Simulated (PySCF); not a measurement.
NMR shielding calculation of C₂F₆O₃S

C₂F₆O₃S, SMILES O=S(=O)(OC(F)(F)F)C(F)(F)F, computed with GIAO PBE0/pcSseg-1 NMR shielding, non-relativistic, IEF-PCM tetrahydrofuran (PySCF 2.14.0).

The geometry comes from this level: PBE0-D3(BJ)/def2-SVP. Figures and captions count atoms from 1; the log counts them from 0 in places.

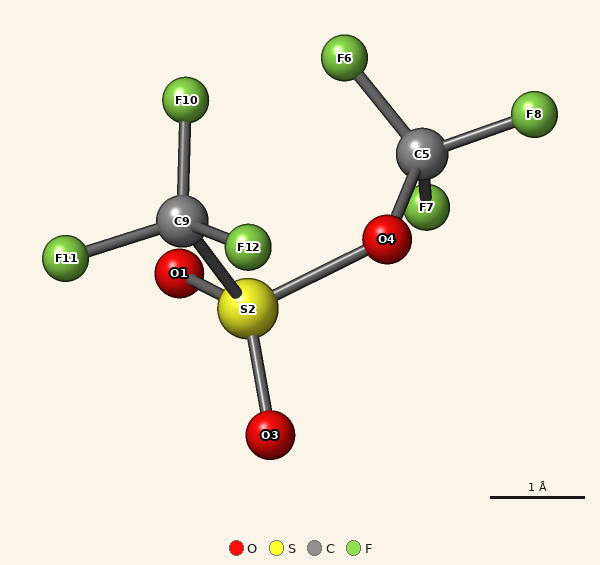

**Figure 1.** The structure as given in the input (ball-and-stick view, seen at a tilt; atoms are numbered from 1 in the order of the input).

**Input**
```
{"job": {"xc": "PBE0", "basis": "pcSseg-1", "solvent": "tetrahydrofuran", "scf": {"conv": 1e-06}, "kind": "nmr", "pop": false}, "charge": 0, "multiplicity": 1}
O     -0.052091     0.342102    -1.819101
S     -0.346775    -0.630352    -0.800301
O     -0.568217    -2.026569    -1.038778
O      0.802999    -0.557660     0.391129
C      1.806077     0.390567     0.397587
F      1.316400     1.615884     0.398324
F      2.597913     0.247422    -0.645789
F      2.491163     0.195651     1.500174
C     -1.765219    -0.001135     0.229720
F     -1.465240     1.184294     0.711944
F     -2.815235     0.083420    -0.559111
F     -2.000576    -0.844309     1.208172
```

The first line tells a small driver script what to run in PySCF; the rest is the geometry in Å.

Launch command:
```bash
OMP_NUM_THREADS=1 python <driver script> task.json out
```

**What the program printed**
```
final grid: 137416 points
cycle   1  E = -1297.4329469675  dE =  3.292e+00  |g| = 1.743e+00  |ddm| = 3.544e+00
cycle   2  E = -1296.2095401521  dE =  1.223e+00  |g| = 3.208e+00  |ddm| = 2.939e+00
cycle   3  E = -1297.9404272769  dE = -1.731e+00  |g| = 3.626e-01  |ddm| = 2.134e+00
cycle   4  E = -1297.9589889301  dE = -1.856e-02  |g| = 1.628e-01  |ddm| = 2.979e-01
cycle   5  E = -1297.9631674087  dE = -4.178e-03  |g| = 3.200e-02  |ddm| = 9.886e-02
cycle   6  E = -1297.9633377273  dE = -1.703e-04  |g| = 1.137e-02  |ddm| = 2.536e-02
cycle   7  E = -1297.9633577371  dE = -2.001e-05  |g| = 2.191e-03  |ddm| = 6.260e-03
cycle   8  E = -1297.9633583618  dE = -6.248e-07  |g| = 9.935e-04  |ddm| = 1.828e-03
converged SCF energy = -1297.9633583618

GIAO shielding tensors (ppm)
atom      isotropic    diamagn.    paramagn.     s11        s22        s33       span
  0 O       98.212     399.582    -301.370     39.359    111.818    143.458    104.099
  1 S      183.883    1051.758    -867.875     14.226    111.665    425.758    411.532
  2 O       91.851     396.260    -304.409     29.723    118.700    127.129     97.406
  3 O       73.783     407.757    -333.974      5.022     32.756    183.573    178.551
  4 C       58.910     237.551    -178.641     52.670     61.052     63.009     10.338
  5 F      243.319     474.345    -231.026    189.254    200.838    339.864    150.610
  6 F      237.677     470.015    -232.338    188.381    189.031    335.619    147.238
  7 F      243.069     468.271    -225.202    189.322    198.329    341.555    152.232
  8 C       58.960     246.812    -187.852     48.086     62.749     66.047     17.961
  9 F      259.616     474.530    -214.914    208.957    230.239    339.650    130.694
 10 F      261.544     468.193    -206.648    206.167    236.843    341.622    135.455
 11 F      257.354     471.468    -214.114    206.403    227.693    337.967    131.564
```

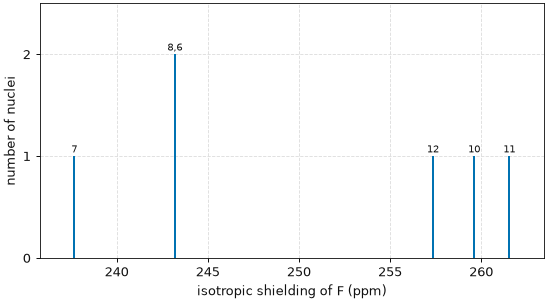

**Figure 2.** Isotropic shieldings of the fluorine nuclei in this fixed geometry, labelled by atom number; shielding grows to the right, so chemical shift grows to the left. The least shielded is F7 (237.7 ppm), the most shielded F11 (261.5 ppm).

**Summary**

```json
{"quantity": "outcome", "value": "converged"}
{"quantity": "total energy", "value": "−1297.963358 hartree"}
{"quantity": "HOMO", "value": "−10.38 eV"}
{"quantity": "LUMO", "value": "−0.45 eV"}
{"quantity": "dipole moment", "value": "1.85 D"}
{"quantity": "isotropic shielding, O", "value": "73.8 to 98.2 ppm"}
{"quantity": "isotropic shielding, S", "value": "183.9 ppm"}
{"quantity": "isotropic shielding, C", "value": "58.9 ppm"}
{"quantity": "isotropic shielding, F", "value": "237.7 to 261.5 ppm"}
{"quantity": "hardware", "value": "1 CPU thread, shared host"}
{"quantity": "wall time", "value": "32 s"}
{"quantity": "peak memory", "value": "1.4 GiB"}
```

Hardware: one thread of Arm Neoverse V1. The machine was shared with other jobs.
